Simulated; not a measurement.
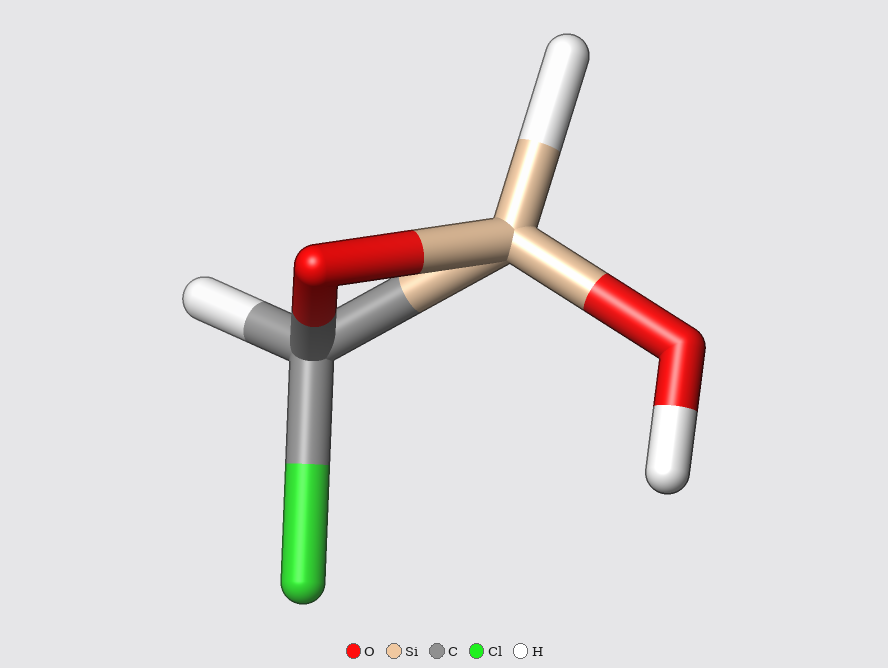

The picture shows the input geometry.

Input:

```yaml
crystal:
  periodic: [false, false, false]
  atoms:
    - {symbol: O, position_ang: [0.016258, 1.152585, 1.486011]}
    - {symbol: Si, position_ang: [0.648567, 0.013714, 0.525297]}
    - {symbol: O, position_ang: [0.755582, 0.256959, -1.111863]}
    - {symbol: C, position_ang: [-0.282392, -0.718881, -0.832418]}
    - {symbol: Cl, position_ang: [-1.919857, -0.119567, -1.165488]}
    - {symbol: H, position_ang: [-0.794259, 1.575133, 1.187452]}
    - {symbol: H, position_ang: [1.811734, -0.559090, 1.212619]}
    - {symbol: H, position_ang: [-0.143534, -1.657852, -1.357509]}
basis:
  gaussian: {orbitals: "6-31G*"}
hamiltonian: {xc: {name: PBE}}
md: {timestep: 0.5 fs, n_steps: 20, ensemble: nvt_langevin, temperature: 1000, initial_velocities: maxwell_boltzmann, friction: 0.01, seed: 843}
```

Command:

```sh
dft run in.yaml --threads 2 --pin off --events-out ev --progress --plain --max-ram 4352MiB
```

Result (its end):

```
mean field -25564.50457926 eV, -939.4782150442 hartree, gradient 1.8e-5 eV, S^2 0.000000; 1 other end points of the search recorded, 0 dependent functions left out
the calculation of the forces begins
reference -25564.50461096 eV, -939.4782162091 hartree; 28, 28 occupied and 61, 61 virtual orbitals, 998 factors
md step    20: t =    10.00 fs  T =   581.4 K  F+E_penalty+E_count = -25564.50457926 eV  E_kin = 0.601166 eV  (29 SCF iters)
Total energy: -25564.50461096 eV, -939.4782162091 hartree
Atom 0 at     0.056586     1.282433     1.465684 Å, force    -1.680801    -1.543870    -1.654397 eV/Å
Atom 1 at     0.682203    -0.017495     0.517159 Å, force     1.420457     2.750457     2.787784 eV/Å
Atom 2 at     0.753677     0.193168    -1.140755 Å, force    -0.413213    -1.035440    -0.175634 eV/Å
Atom 3 at    -0.300682    -0.805448    -0.736595 Å, force    -0.745675     1.006870    -1.766887 eV/Å
Atom 4 at    -1.950220    -0.096902    -1.193297 Å, force     0.157667    -0.261481     0.505989 eV/Å
Atom 5 at    -0.912571     1.352781     1.123402 Å, force     1.512499     0.306342     0.765721 eV/Å
Atom 6 at     2.016885    -0.176093     1.237974 Å, force    -0.550807    -0.573574    -0.399289 eV/Å
Atom 7 at    -0.262930    -1.727600    -1.293729 Å, force     0.299874    -0.649305    -0.063286 eV/Å
Dipole moment:     0.018167    -0.391486     0.198789 e Å
```

Self-consistency was reached.

Run time: the run behind this (8 atoms in its input) took 36 s of wall time on 2 threads of Arm Neoverse V1. The host was shared with other jobs. The program was a development build.
